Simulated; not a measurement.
# Heat capacity of LiBr from its phonons

LiBr, cubic, space group F4̄3m (No. 216); a = 5.807 Å. The phonons behind the curve were computed with PBEsol from force constants that density-functional perturbation theory gave on 4 × 4 × 4 wavevectors, at the computed lattice constants.

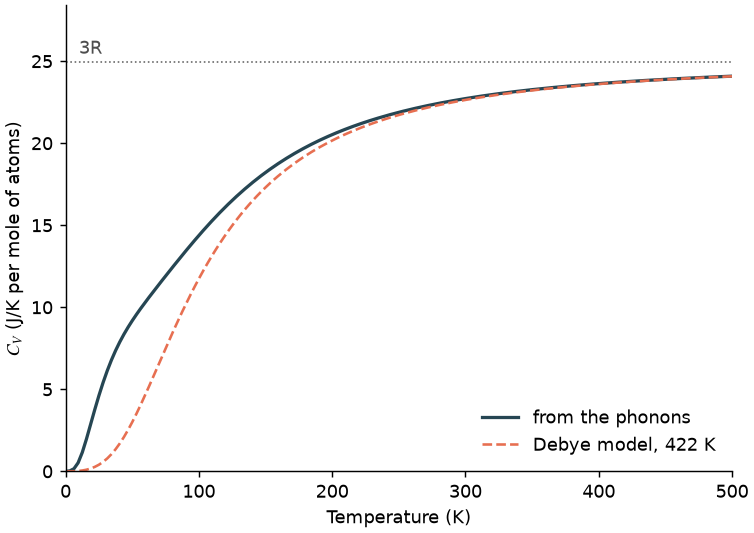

At 300 K the heat capacity is 22.7 J/K per mole of atoms, 91 % of the classical 3R = 24.9. Half of 3R is reached at 81 K and 90 % at 281 K. The highest phonon frequency is 377 cm⁻¹, which corresponds to 543 K: far below that temperature the stiffest modes are hardly excited. The dashed line is a Debye model with 422 K, taken from the second moment of the spectrum. It departs most near 44 K, where it is 6.3 J/K lower than the sum over the computed modes. All of this is harmonic, at constant volume.

This is a hypothetical crystal: its structure was drawn up for calculations, not measured.

Run time: 38 s on 4 threads of Arm Neoverse V2, shared host (DFPT phonons, PBEsol, LiBr, 2 atoms, k-mesh 8×8×8, cutoff 420 eV, q-mesh 4×4×4).
